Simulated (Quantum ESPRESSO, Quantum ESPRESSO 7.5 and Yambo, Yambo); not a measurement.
## Quasiparticle gap of AlN (honeycomb monolayer) in Yambo

Aim: the G0W0 gap of AlN (honeycomb monolayer) on PBE, step by step.

Calculated with Quantum ESPRESSO 7.5 and Yambo 5.3.0; PBE and many-body steps on it, plane waves.

**1. The structure**

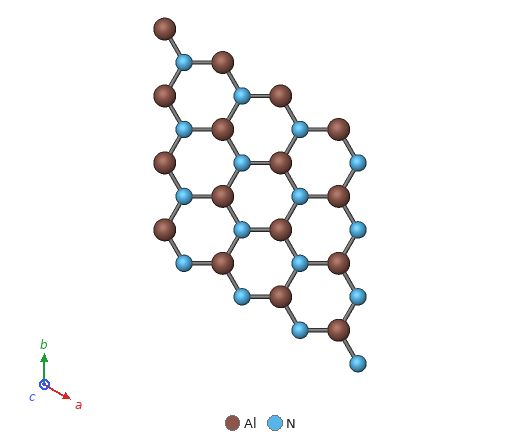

The cell as given, from above (aluminium brown, nitrogen blue). 4×4×1 cells are drawn.

The cell holds 2 atoms: 1 Al and 1 N. Its edges and angles: a = 3.127 Å, b = 3.127 Å, c = 14.000 Å, α = 90.0°, β = 90.0°, γ = 120.0°. Vacuum lies along c.

The structure was relaxed with PBE. The runs that relaxed it are not among those shown.

**2. Ground state**

This step: Quantum ESPRESSO 7.5; DFT, PBE, plane waves, norm-conserving pseudopotentials.

The ground-state density comes first.

File pw.in:

```
&control
  calculation = 'scf'
  prefix = 'x'
  outdir = 'o'
  pseudo_dir = 'pseudo'
/
&system
  ibrav = 0
  nat = 2
  ntyp = 2
  ecutwfc = 72.0
  nbnd = 9
  force_symmorphic = .true.
/
&electrons
  conv_thr = 1e-10
  electron_maxstep = 80
  mixing_beta = 0.5
/
ATOMIC_SPECIES
  Al 26.982 Al.upf
  N 14.007 N.upf
CELL_PARAMETERS angstrom
  3.1271796065 -0.0000000001 0.0000000000
  -1.5635898031 2.7082169815 0.0000000000
  0.0000000000 0.0000000000 14.0000000000
ATOMIC_POSITIONS crystal
  Al 0.3333333333 0.6666666667 0.5000000000
  N 0.6666666667 0.3333333333 0.5000000000
K_POINTS automatic
  12 12 1 0 0 0
```

On the command line:

```console
> OMP_NUM_THREADS=1 mpirun -n 8 pw.x -nk 8 -in pw.in > pw.out
```

What it wrote:

```text
Program PWSCF v.7.5 starts

     This program is part of the open-source Quantum ESPRESSO suite
     for quantum simulation of materials; please cite
         "P. Giannozzi et al., J. Phys.:Condens. Matter 21 395502 (2009);
         "P. Giannozzi et al., J. Phys.:Condens. Matter 29 465901 (2017);
         "P. Giannozzi et al., J. Chem. Phys. 152 154105 (2020);
     in publications or presentations arising from this work. More details at
     Message from routine setup:
     using ibrav=0 with symmetry is DISCOURAGED, use correct ibrav instead

     G-vector sticks info

     bravais-lattice index     =            0
     lattice parameter (alat)  =       5.9095  a.u.
     unit-cell volume          =     800.1307 (a.u.)^3
     number of atoms/cell      =            2
     number of atomic types    =            2
     number of electrons       =         8.00
     number of Kohn-Sham states=            9
     kinetic-energy cutoff     =      72.0000  Ry
     charge density cutoff     =     288.0000  Ry
     scf convergence threshold =      1.0E-10
     mixing beta               =       0.5000
     number of iterations used =            8  plain     mixing
     Exchange-correlation= PBE
                           (   1   4   3   4   0   0   0)

     celldm(1)=   5.909513  celldm(2)=   0.000000  celldm(3)=   0.000000
     celldm(4)=   0.000000  celldm(5)=   0.000000  celldm(6)=   0.000000

     crystal axes: (cart. coord. in units of alat)
               a(1) = (   1.000000  -0.000000   0.000000 )
               a(2) = (  -0.500000   0.866025   0.000000 )
               a(3) = (   0.000000   0.000000   4.476877 )

     reciprocal axes: (cart. coord. in units 2 pi/alat)
               b(1) = (  1.000000  0.577350 -0.000000 )
               b(2) = (  0.000000  1.154701 -0.000000 )
               b(3) = ( -0.000000 -0.000000  0.223370 )
     Pseudo is Norm-conserving + core correction, Zval =  3.0
     Generated using ONCVPSP code by D. R. Hamann
     Using radial grid of 1876 points,  6 beta functions with:
     Pseudo is Norm-conserving + core correction, Zval =  5.0
     Generated using ONCVPSP code by D. R. Hamann
     Using radial grid of 1058 points,  4 beta functions with:
     Al                3.00    26.98200     Al( 1.00)
     N                 5.00    14.00700     N ( 1.00)

     12 Sym. Ops. (no inversion) found

   Cartesian axes

     site n.     atom                  positions (alat units)
         1        Al     tau(   1) = (  -0.0000000   0.5773503   2.2384387  )
         2        N      tau(   2) = (   0.5000000   0.2886751   2.2384387  )

     number of k points=    19
                       cart. coord. in units 2pi/alat
        k(    1) = (   0.0000000   0.0000000   0.0000000), wk =   0.0138889
        k(    2) = (   0.0000000   0.0962250   0.0000000), wk =   0.0833333
        k(    3) = (   0.0000000   0.1924501   0.0000000), wk =   0.0833333
        k(    4) = (   0.0000000   0.2886751   0.0000000), wk =   0.0833333
        k(    5) = (   0.0000000   0.3849002   0.0000000), wk =   0.0833333
        k(    6) = (   0.0000000   0.4811252   0.0000000), wk =   0.0833333
        k(    7) = (  -0.0000000  -0.5773503   0.0000000), wk =   0.0416667
        k(    8) = (   0.0833333   0.1443376   0.0000000), wk =   0.0833333
        k(    9) = (   0.0833333   0.2405626   0.0000000), wk =   0.1666667
        k(   10) = (   0.0833333   0.3367877   0.0000000), wk =   0.1666667
     [... 7 further rows ...]
        k(   18) = (   0.2500000   0.5292377   0.0000000), wk =   0.1666667
        k(   19) = (   0.3333333   0.5773503   0.0000000), wk =   0.0277778

     Dense  grid:    65915 G-vectors     FFT dimensions: (  32,  32, 144)

     Initial potential from superposition of free atoms

     starting charge       7.9975, renormalised to       8.0000
     Starting wfcs are    8 randomized atomic wfcs +    1 random wfcs

     per-process dynamical memory:    41.1 Mb

     Self-consistent Calculation

     iteration #  1     ecut=    72.00 Ry     beta= 0.50

     total energy              =     -25.20352879 Ry
     estimated scf accuracy    <       0.97476272 Ry

     iteration #  2     ecut=    72.00 Ry     beta= 0.50

     total energy              =     -25.47207382 Ry
     estimated scf accuracy    <       0.23320167 Ry

     iteration #  3     ecut=    72.00 Ry     beta= 0.50

     total energy              =     -25.50974869 Ry
     estimated scf accuracy    <       0.01024218 Ry

     iteration #  4     ecut=    72.00 Ry     beta= 0.50

     total energy              =     -25.51190593 Ry
     estimated scf accuracy    <       0.00689274 Ry

     iteration #  5     ecut=    72.00 Ry     beta= 0.50

     total energy              =     -25.51180396 Ry
     estimated scf accuracy    <       0.00066174 Ry

     iteration #  6     ecut=    72.00 Ry     beta= 0.50

     total energy              =     -25.51198914 Ry
     estimated scf accuracy    <       0.00018922 Ry

     iteration #  7     ecut=    72.00 Ry     beta= 0.50

     total energy              =     -25.51202000 Ry
     estimated scf accuracy    <       0.00000117 Ry

     iteration #  8     ecut=    72.00 Ry     beta= 0.50

     total energy              =     -25.51202142 Ry
     estimated scf accuracy    <       0.00000131 Ry

     iteration #  9     ecut=    72.00 Ry     beta= 0.50

     total energy              =     -25.51202138 Ry
     estimated scf accuracy    <       0.00000023 Ry

     iteration # 10     ecut=    72.00 Ry     beta= 0.50

     total energy              =     -25.51202146 Ry
     estimated scf accuracy    <       0.00000002 Ry

     iteration # 11     ecut=    72.00 Ry     beta= 0.50

     total energy              =     -25.51202146 Ry
     estimated scf accuracy    <          3.7E-09 Ry

     iteration # 12     ecut=    72.00 Ry     beta= 0.50

     total energy              =     -25.51202146 Ry
     estimated scf accuracy    <          1.0E-09 Ry

     iteration # 13     ecut=    72.00 Ry     beta= 0.50

     total energy              =     -25.51202146 Ry
     estimated scf accuracy    <          1.5E-10 Ry

     iteration # 14     ecut=    72.00 Ry     beta= 0.50

     End of self-consistent calculation

          k = 0.0000 0.0000 0.0000 (  8153 PWs)   bands (ev):

   -16.7954  -5.3911  -3.8420  -3.8420  -0.2256   1.8485   2.2442   3.9986
     4.2949

          k = 0.0000 0.0962 0.0000 (  8173 PWs)   bands (ev):

   -16.7212  -5.2959  -4.2252  -3.8983   0.0347   1.9527   2.4092   4.1940
     4.3563

          k = 0.0000 0.1925 0.0000 (  8202 PWs)   bands (ev):

   -16.5086  -5.1068  -5.0191  -4.0463   0.6308   2.2378   2.8748   4.5092
     4.7090

          k = 0.0000 0.2887 0.0000 (  8228 PWs)   bands (ev):

     [... further k-points ...]

     highest occupied, lowest unoccupied level (ev):    -3.1322   -0.2256

!    total energy              =     -25.51202146 Ry
     estimated scf accuracy    <          1.3E-11 Ry

     The total energy is the sum of the following terms:
     one-electron contribution =     -91.84505866 Ry
     hartree contribution      =      48.13247556 Ry
     xc contribution           =      -8.35612659 Ry
     ewald contribution        =      26.55668823 Ry

     convergence has been achieved in  14 iterations

     XML data file, charge density, pseudopotentials, collected wavefunctions

=------------------------------------------------------------------------------=
   JOB DONE.
=------------------------------------------------------------------------------=
```

Run time: 4.5 s. Hardware: 8 MPI ranks of Arm Neoverse V2, shared host; peak memory 0.6 GiB.

This step gave:

```yaml
total_energy: -347.1087 eV
gap: 2.907 eV
k_of_the_valence_top: 0.3333, 0.3333, 0
k_of_the_conduction_bottom: 0, 0, 0
least_direct_gap: 3.616 eV
```

The gap is indirect, with the least direct gap 0.71 eV higher.

**3. Bands along the symmetry lines**

Levels along a band path, at the cheap level, show where the edges lie and whether the meshes to come will hold them.

File pw.in:

```
&control
  calculation = 'bands'
  prefix = 'x'
  outdir = 'o'
  pseudo_dir = 'pseudo'
/
&system
  ibrav = 0
  nat = 2
  ntyp = 2
  ecutwfc = 72.0
  nbnd = 10
  force_symmorphic = .true.
/
&electrons
  conv_thr = 1e-9
  electron_maxstep = 80
  diago_full_acc = .true.
  diago_thr_init = 5e-6
/
ATOMIC_SPECIES
  Al 26.982 Al.upf
  N 14.007 N.upf
CELL_PARAMETERS angstrom
  3.1271796065 -0.0000000001 0.0000000000
  -1.5635898031 2.7082169815 0.0000000000
  0.0000000000 0.0000000000 14.0000000000
ATOMIC_POSITIONS crystal
  Al 0.3333333333 0.6666666667 0.5000000000
  N 0.6666666667 0.3333333333 0.5000000000
K_POINTS crystal
  25
  0.00000000 0.00000000 0.00000000 1
  0.06250000 0.00000000 0.00000000 1
  0.12500000 0.00000000 0.00000000 1
  0.18750000 0.00000000 0.00000000 1
  0.25000000 0.00000000 0.00000000 1
  0.31250000 0.00000000 0.00000000 1
  0.37500000 0.00000000 0.00000000 1
  0.43750000 0.00000000 0.00000000 1
  0.50000000 0.00000000 0.00000000 1
  0.47916667 0.04166667 0.00000000 1
  0.45833333 0.08333333 0.00000000 1
  0.43750000 0.12500000 0.00000000 1
  0.41666666 0.16666666 0.00000000 1
  0.39583333 0.20833333 0.00000000 1
  0.37500000 0.25000000 0.00000000 1
  0.35416666 0.29166666 0.00000000 1
  0.33333333 0.33333333 0.00000000 1
  0.29166666 0.29166666 0.00000000 1
  0.25000000 0.25000000 0.00000000 1
  0.20833333 0.20833333 0.00000000 1
  0.16666666 0.16666666 0.00000000 1
  0.12500000 0.12500000 0.00000000 1
  0.08333333 0.08333333 0.00000000 1
  0.04166667 0.04166667 0.00000000 1
  0.00000000 0.00000000 0.00000000 1
```

What it wrote:

```text
[banner, memory and clock lines left out]
Program PWSCF v.7.5 starts

     Atomic positions and unit cell read from directory:
     o/x.save/

     Message from routine setup:
     using ibrav=0 with symmetry is DISCOURAGED, use correct ibrav instead

     G-vector sticks info

     bravais-lattice index     =            0
     lattice parameter (alat)  =       5.9095  a.u.
     unit-cell volume          =     800.1307 (a.u.)^3
     number of atoms/cell      =            2
     number of atomic types    =            2
     number of electrons       =         8.00
     number of Kohn-Sham states=           10
     kinetic-energy cutoff     =      72.0000  Ry
     charge density cutoff     =     288.0000  Ry
     Exchange-correlation= PBE
                           (   1   4   3   4   0   0   0)

     celldm(1)=   5.909513  celldm(2)=   0.000000  celldm(3)=   0.000000
     celldm(4)=   0.000000  celldm(5)=   0.000000  celldm(6)=   0.000000

     crystal axes: (cart. coord. in units of alat)
               a(1) = (   1.000000  -0.000000   0.000000 )
               a(2) = (  -0.500000   0.866025   0.000000 )
               a(3) = (   0.000000   0.000000   4.476877 )

     reciprocal axes: (cart. coord. in units 2 pi/alat)
               b(1) = (  1.000000  0.577350 -0.000000 )
               b(2) = (  0.000000  1.154701 -0.000000 )
               b(3) = ( -0.000000 -0.000000  0.223370 )
     Pseudo is Norm-conserving + core correction, Zval =  3.0
     Generated using ONCVPSP code by D. R. Hamann
     Using radial grid of 1876 points,  6 beta functions with:
     Pseudo is Norm-conserving + core correction, Zval =  5.0
     Generated using ONCVPSP code by D. R. Hamann
     Using radial grid of 1058 points,  4 beta functions with:
     Al                3.00    26.98200     Al( 1.00)
     N                 5.00    14.00700     N ( 1.00)

     12 Sym. Ops. (no inversion) found

   Cartesian axes

     site n.     atom                  positions (alat units)
         1        Al     tau(   1) = (  -0.0000000   0.5773503   2.2384387  )
         2        N      tau(   2) = (   0.5000000   0.2886751   2.2384387  )

     number of k points=    25
                       cart. coord. in units 2pi/alat
        k(    1) = (   0.0000000   0.0000000   0.0000000), wk =   0.0800000
        k(    2) = (   0.0625000   0.0360844   0.0000000), wk =   0.0800000
        k(    3) = (   0.1250000   0.0721688   0.0000000), wk =   0.0800000
[...]
[... 13 further rows ...]
        k(   24) = (   0.0416667   0.0721688   0.0000000), wk =   0.0800000
        k(   25) = (   0.0000000   0.0000000   0.0000000), wk =   0.0800000

     Dense  grid:    65915 G-vectors     FFT dimensions: (  32,  32, 144)

     The potential is recalculated from file :
     o/x.save/charge-density

     Starting wfcs are    8 randomized atomic wfcs +    2 random wfcs

     Band Structure Calculation

     End of band structure calculation

          k = 0.0000 0.0000 0.0000 (  8153 PWs)   bands (ev):

   -16.7954  -5.3911  -3.8420  -3.8420  -0.2256   1.8485   2.2442   3.9986
     4.2950   7.0151

          k = 0.0625 0.0361 0.0000 (  8169 PWs)   bands (ev):

   -16.7534  -5.3374  -4.0656  -3.8741  -0.0731   1.9076   2.3377   4.1099
     4.3301   7.0921

          k = 0.1250 0.0722 0.0000 (  8204 PWs)   bands (ev):

   -16.6307  -5.1790  -4.6302  -3.9635   0.3067   2.0771   2.6078   4.4219
     4.4255   7.1871

[...]
k = 0.0417 0.0722 0.0000 (  8186 PWs)   bands (ev):

   -16.7395  -5.3196  -4.1337  -3.8864  -0.0258   1.9270   2.3685   4.1464
     4.3415   7.1154

          k = 0.0000 0.0000 0.0000 (  8153 PWs)   bands (ev):

   -16.7954  -5.3911  -3.8420  -3.8420  -0.2256   1.8485   2.2442   3.9986
     4.2950   7.0156

     XML data file, pseudopotentials, collected wavefunctions
```

Elapsed: 2.4 s, on 8 MPI ranks; peak memory 0.52 GiB; 18 s of CPU time.

This step gave:

| Item | Value |
| --- | --- |
| gap | 2.907 eV |
| k of the valence top | 0.3333, 0.3333, 0 |
| k of the conduction bottom | 0, 0, 0 |
| least direct gap | 3.616 eV |

The gap is 2.907 eV, as in the run before at this level.

The electronic bands at the labelled points (eV, zero at the top of the highest filled band; v1 is the highest filled band, c1 the lowest empty one):

```csv
point,v4,v3,v2,v1,c1,c2,c3,c4
Γ,-13.66,-2.26,-0.71,-0.71,2.91,4.98,5.38,7.13
M,-12.28,-4.83,-1.45,-0.29,5.31,6.14,8.31,9.56
K,-12.09,-3.83,-3.61,0.00,6.01,8.08,8.31,9.15
Γ,-13.66,-2.26,-0.71,-0.71,2.91,4.98,5.38,7.13
```

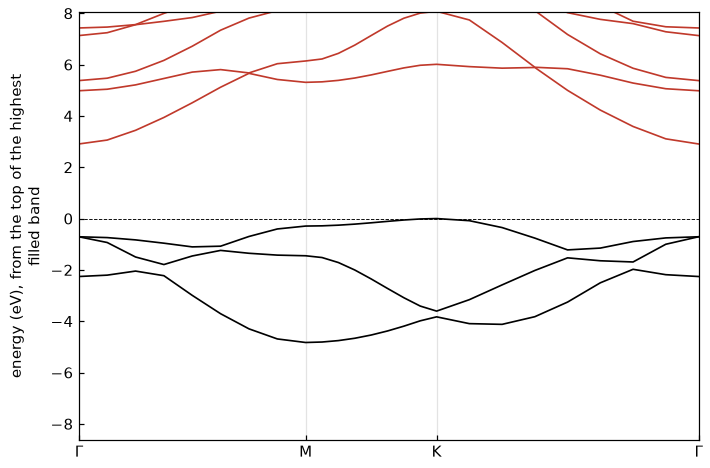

Electronic bands along the path; lines of filled and empty bands in two colours.

**4. Empty states on the mesh, 6×6×1 mesh, 59 bands**

The sums over transitions need many empty states on a uniform mesh; this step solves for them.

File pw.in:

```
&control
  calculation = 'nscf'
  prefix = 'x'
  outdir = 'o'
  pseudo_dir = 'pseudo'
/
&system
  ibrav = 0
  nat = 2
  ntyp = 2
  ecutwfc = 72.0
  nbnd = 59
  force_symmorphic = .true.
/
&electrons
  conv_thr = 1e-9
  electron_maxstep = 80
  diago_full_acc = .true.
  diago_thr_init = 5e-6
/
ATOMIC_SPECIES
  Al 26.982 Al.upf
  N 14.007 N.upf
CELL_PARAMETERS angstrom
  3.1271796065 -0.0000000001 0.0000000000
  -1.5635898031 2.7082169815 0.0000000000
  0.0000000000 0.0000000000 14.0000000000
ATOMIC_POSITIONS crystal
  Al 0.3333333333 0.6666666667 0.5000000000
  N 0.6666666667 0.3333333333 0.5000000000
K_POINTS automatic
  6 6 1 0 0 0
```

On the command line:

```console
> OMP_NUM_THREADS=1 mpirun -n 8 pw.x -nk 4 -in pw.in > pw.out
```

What it wrote:

```text
[banner, memory and clock lines left out]
Program PWSCF v.7.5 starts

     Atomic positions and unit cell read from directory:
     o/x.save/

     Message from routine setup:
     using ibrav=0 with symmetry is DISCOURAGED, use correct ibrav instead

     bravais-lattice index     =            0
     lattice parameter (alat)  =       5.9095  a.u.
     unit-cell volume          =     800.1307 (a.u.)^3
     number of atoms/cell      =            2
     number of atomic types    =            2
     number of electrons       =         8.00
     number of Kohn-Sham states=           59
     kinetic-energy cutoff     =      72.0000  Ry
     charge density cutoff     =     288.0000  Ry
     Exchange-correlation= PBE
                           (   1   4   3   4   0   0   0)

     celldm(1)=   5.909513  celldm(2)=   0.000000  celldm(3)=   0.000000
     celldm(4)=   0.000000  celldm(5)=   0.000000  celldm(6)=   0.000000

     crystal axes: (cart. coord. in units of alat)
               a(1) = (   1.000000  -0.000000   0.000000 )
               a(2) = (  -0.500000   0.866025   0.000000 )
               a(3) = (   0.000000   0.000000   4.476877 )

     reciprocal axes: (cart. coord. in units 2 pi/alat)
               b(1) = (  1.000000  0.577350 -0.000000 )
               b(2) = (  0.000000  1.154701 -0.000000 )
               b(3) = ( -0.000000 -0.000000  0.223370 )
     Pseudo is Norm-conserving + core correction, Zval =  3.0
     Generated using ONCVPSP code by D. R. Hamann
     Using radial grid of 1876 points,  6 beta functions with:
     Pseudo is Norm-conserving + core correction, Zval =  5.0
     Generated using ONCVPSP code by D. R. Hamann
     Using radial grid of 1058 points,  4 beta functions with:
     Al                3.00    26.98200     Al( 1.00)
     N                 5.00    14.00700     N ( 1.00)

     12 Sym. Ops. (no inversion) found

   Cartesian axes

     site n.     atom                  positions (alat units)
         1        Al     tau(   1) = (  -0.0000000   0.5773503   2.2384387  )
         2        N      tau(   2) = (   0.5000000   0.2886751   2.2384387  )

     number of k points=     7
                       cart. coord. in units 2pi/alat
        k(    1) = (   0.0000000   0.0000000   0.0000000), wk =   0.0555556
        k(    2) = (   0.0000000   0.1924501   0.0000000), wk =   0.3333333
        k(    3) = (   0.0000000   0.3849002   0.0000000), wk =   0.3333333
        k(    4) = (  -0.0000000  -0.5773503   0.0000000), wk =   0.1666667
        k(    5) = (   0.1666667   0.2886751   0.0000000), wk =   0.3333333
        k(    6) = (   0.1666667   0.4811252   0.0000000), wk =   0.6666667
        k(    7) = (   0.3333333   0.5773503   0.0000000), wk =   0.1111111

     Dense  grid:    65915 G-vectors     FFT dimensions: (  32,  32, 144)

     The potential is recalculated from file :
     o/x.save/charge-density

     Starting wfcs are    8 randomized atomic wfcs +   51 random wfcs

     Band Structure Calculation

     End of band structure calculation

          k = 0.0000 0.0000 0.0000 (  8153 PWs)   bands (ev):

   -16.7954  -5.3911  -3.8420  -3.8420  -0.2256   1.8485   2.2442   3.9986
     4.2950   7.0151   7.3744   8.8440   8.8440  11.0825  11.7513  14.2890
    14.9142  14.9142  17.3960  18.2186  18.4900  18.4900  19.2424  20.4677
[...]
28.7651  29.3109  30.6718

          k = 0.0000 0.1925 0.0000 (  8202 PWs)   bands (ev):

[...]
30.2282  30.4765  30.6500

          k = 0.0000 0.3849 0.0000 (  8244 PWs)   bands (ev):

[...]
25.6506  25.8085  27.0086  27.0520  27.1965  27.3338  27.9407  28.2215
    29.0065  30.4890  30.5722  31.0479  32.0306  32.0955  32.2293  32.3397
    32.9760  33.1039  33.1815

          k =-0.0000-0.5774 0.0000 (  8278 PWs)   bands (ev):

     [... further k-points ...]

     highest occupied, lowest unoccupied level (ev):    -3.1322   -0.2256

     XML data file, pseudopotentials, collected wavefunctions
```

Wall time 3.2 s (8 MPI ranks); peak memory 0.51 GiB.

This step gave:

```
gap                                                           : 2.907 eV
k of the valence top                                          : 0.3333, 0.3333, 0
k of the conduction bottom                                    : 0, 0, 0
least direct gap                                              : 3.616 eV
k points computed                                             : 7
lowest point of the top converged band, above the valence top : 33.78 eV
```

On this mesh the gap is 2.907 eV.

(Part 1 of 2 ends here.)

[Paths, hosts, dates, memory and timing lines, banners, echoed tables and standing remarks are left out of the program output.]

[Logs are printed without paths, hosts, clocks, repeated set-up lines and the standing remarks that a program may print on its own settings, such as how far it seeks lower states.]

[Runs of the session that timed out or met a known fault of the program may be left out.]

[Hosts, paths, dates, database ids (printed as entryN), source tags and the programs' standing remarks are cut or masked in the printed files.]
